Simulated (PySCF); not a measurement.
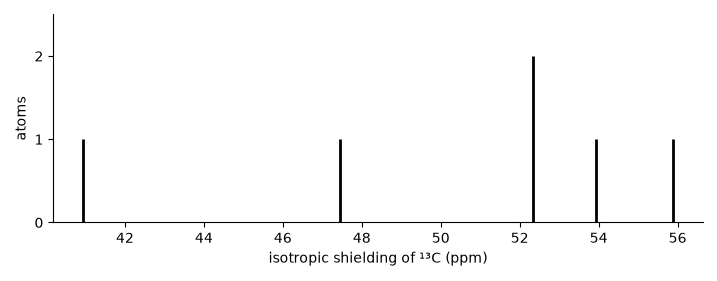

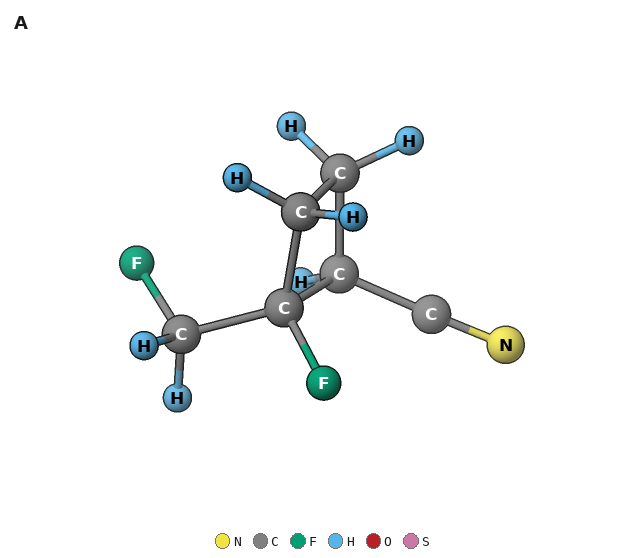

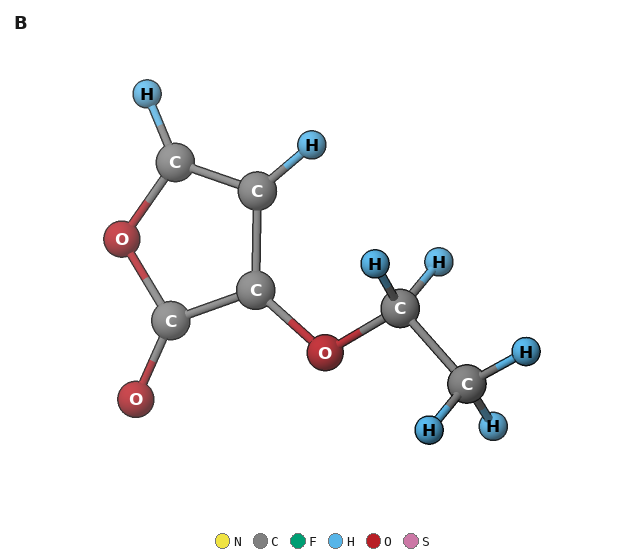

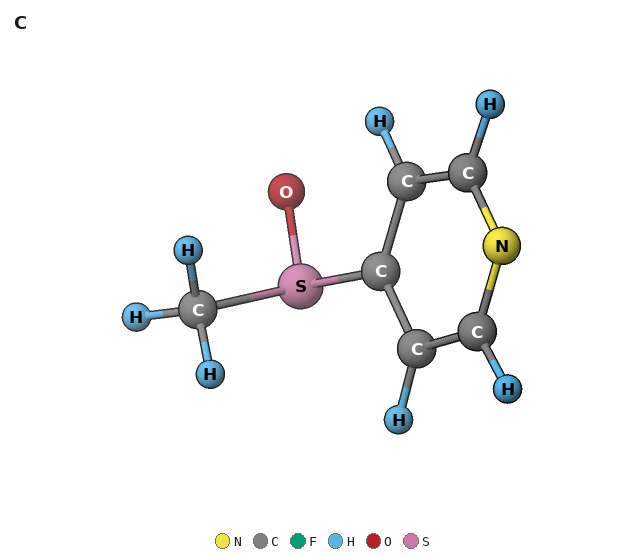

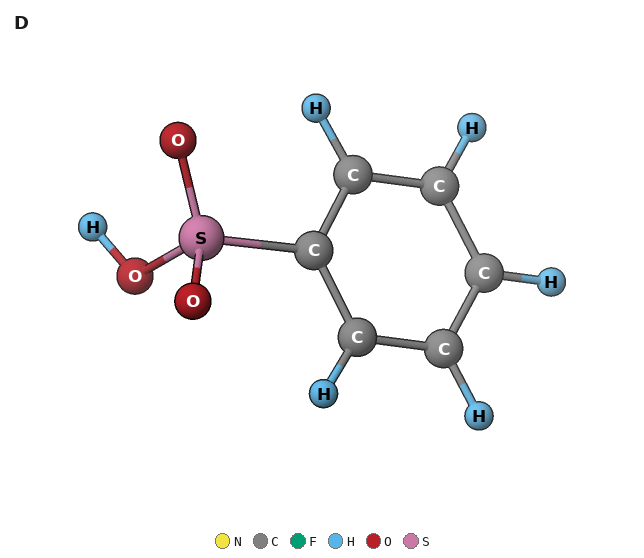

The sticks are computed shieldings of one of the molecules, for one fixed geometry (GFN2-xTB) with near-equal lines merged to their mean. Low shielding means a high chemical shift. Method: GIAO PBE0/pcSseg-1 NMR shielding, non-relativistic, gas phase (PySCF 2.14.0).

Which molecule gives this pattern?

D, `O=S(=O)(O)c1ccccc1`. Its 6 C atoms give lines at 40.9, 47.4, 52.3 (2 atoms), 53.9, 55.9 ppm.

Time and hardware: 4 timed runs behind this (PBE0/pcSseg-1 NMR shielding; inputs of 16 atoms) took 27 to 33 s of wall time each, on one thread (processor not recorded).
